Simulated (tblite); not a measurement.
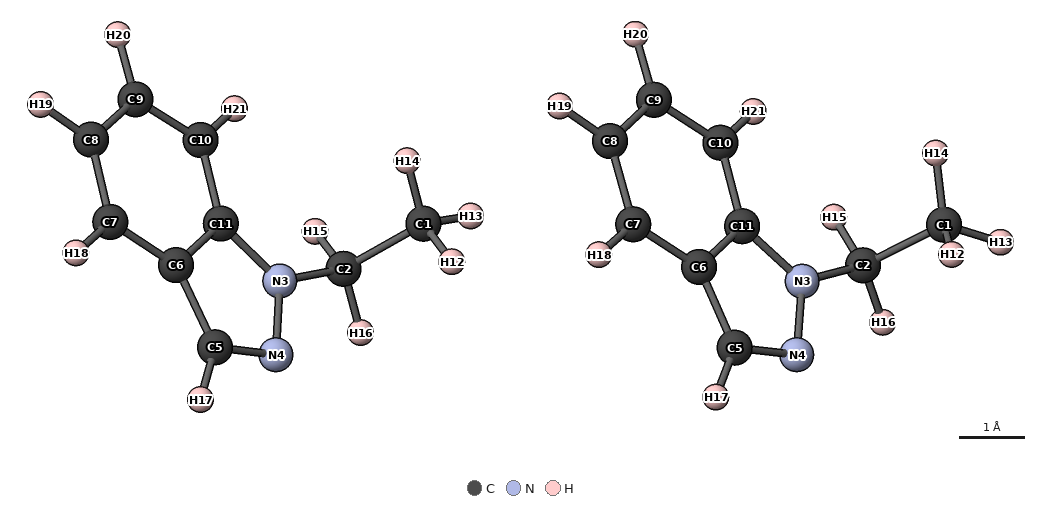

Two geometries of C₉H₁₀N₂, drawn at one scale. One is the start of a relaxation, the other its converged end. A ball-and-stick model, seen at a tilt.

Theory: tblite, GFN2-xTB geometry optimisation, gas phase. 

Q: Which of the two is the end point?

A: The left one is the relaxed one. The energy falls by 0.555 eV in 52 geometry steps. The largest move after the best rigid fit is that of H13, 0.46 Å. By element the largest moves are H 0.46 Å, C 0.09 Å, N 0.04 Å. Among the contacts that change: C1–H12 1.129 → 1.087 Å, N4–C5 1.347 → 1.309 Å, C2–N3 1.474 → 1.436 Å, C5–C6 1.381 → 1.417 Å. Bond angles that change, for instance: N3–C2–H16 114.4° → 107.0°, N4–C5–H17 126.2° → 120.5°, C2–N3–N4 125.2° → 120.5°. Among other motions, torsion angles change about C1–C2 by about 30°. The run took 0.45 s on 2 threads of Intel(R) Xeon(R) Platinum 8488C (shared host).
